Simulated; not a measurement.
Run report: F2, single-point calculation

System: F2.
Method: B3LYP/aug-pcseg-1, RKS, dispersion D3(BJ)-ATM.

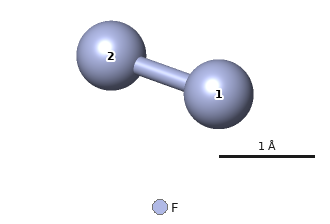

Fig. 1: The input geometry (ball-and-stick view, seen at an oblique angle; atoms are numbered from 1 in the order of the input). Bond lengths as drawn: F–F 1.38 Å.

Input:
```yaml
crystal:
  periodic: [false, false, false]
  atoms:
    - symbol: F
      position_ang: [4.132460, -1.968300, -1.731530]
    - symbol: F
      position_ang: [2.963010, -1.779970, -2.430970]
basis:
  gaussian:
    orbitals: aug-pcseg-1.json
    ghost_atoms: [{symbol: B, position_ang: [-0.124780, -0.623300, 0.051700]}, {symbol: Se, position_ang: [1.025320, 0.875200, -0.138500]}, {symbol: H, position_ang: [-1.302980, -0.485200, 0.133700]}, {symbol: H, position_ang: [0.411620, -1.686200, 0.081700]}, {symbol: H, position_ang: [-0.009180, 1.919500, -0.128600]}]
magnetization:
  spin_polarized: false
hamiltonian:
  xc: {name: B3LYP}
  dispersion: d3bjatm
```

Machine: 1 thread of Intel Xeon @ 2.50GHz (Skylake/Cascade Lake), 189 GiB of memory available, shared host.

Launch command:
```bash
dft run run.yaml --threads 1 --pin off --max-ram 2610MiB --events-out events.jsonl --progress --plain --runs-dir runs
```

Log:
```
Functional definition: B3LYP
  name "B3LYP"
  parameter a0 = 0.2
  parameter ax = 0.72
  parameter ac = 0.81
  exchange = (1 - a0 - ax)*slater_x + ax*b88_x + a0*exact_x
  correlation = (1 - ac)*vwn_rpa_c + ac*lyp_c
990 factors; their error is unknown
mean field evaluation 1: about -5427.7525 eV, gradient 1.3e1 eV
mean field evaluation 2: about -5427.9236 eV, gradient 6.6e0 eV
mean field evaluation 4: about -5427.9840 eV, gradient 3.4e-1 eV
mean field evaluation 8: about -5427.9847 eV, gradient 1.1e-2 eV
mean field -5427.98470078 eV, -199.4747585334 hartree, gradient 2.6e-5 eV, S^2 0.000000; 0 other end points of the search recorded, 0 dependent functions left out
reference -5427.98490966 eV, -199.4747662096 hartree; 9, 9 occupied and 123, 123 virtual orbitals, 990 factors
Total energy: -5427.99241653 eV, -199.4750420819 hartree
```

Summary:

| quantity | value |
| --- | --- |
| outcome | converged |
| total energy | −199.475042 hartree |
| SCF energy | −199.474766 hartree |
| dispersion energy | −0.000276 hartree |
| basis functions | 132 |
| SCF solution under orbital rotations | stable |
| wall time | 5.1 s |
| peak memory | 0.19 GiB |
